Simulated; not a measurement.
# Layer-resolved density of states of SiC (0001), 8 units

The density of states of SiC (0001), 8 units, projected onto the atoms of each layer (PBE, 12 × 12 k-points in the plane). Symbols along the top name the layers, the dashed line is the Fermi level. The brightest or darkest 1 % of values share one colour.

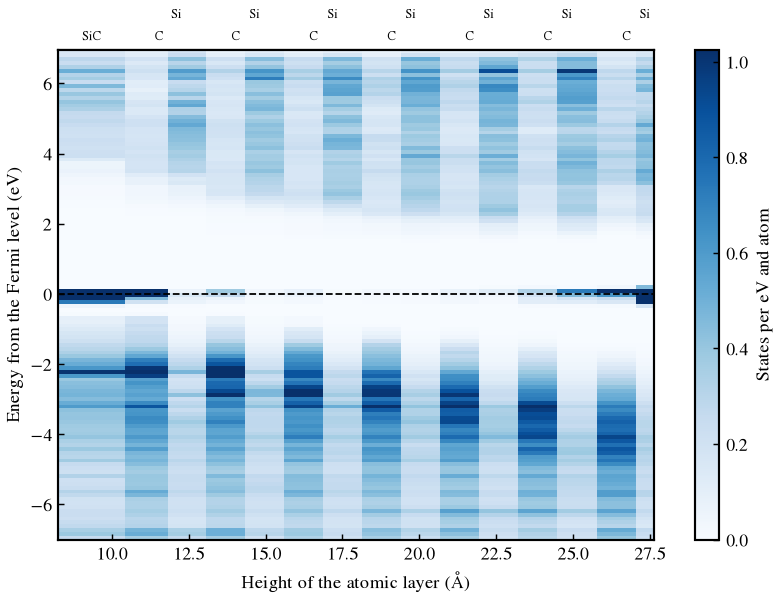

Within 1 eV of the Fermi level the Si layer at 27.3 Å has the most states, 0.70 per eV and atom, and several layers, among them the Si one at 17.2 Å, the fewest, 0.00.

Unless a measurement is named, the values are calculated.

Cost of the run (SCF and DOS, PBE, SiC, 16 atoms, k-mesh 12×12×1, cutoff 420 eV): 7.9 s of wall time on 4 threads of Intel Xeon 6975P-C (Granite Rapids), shared host.
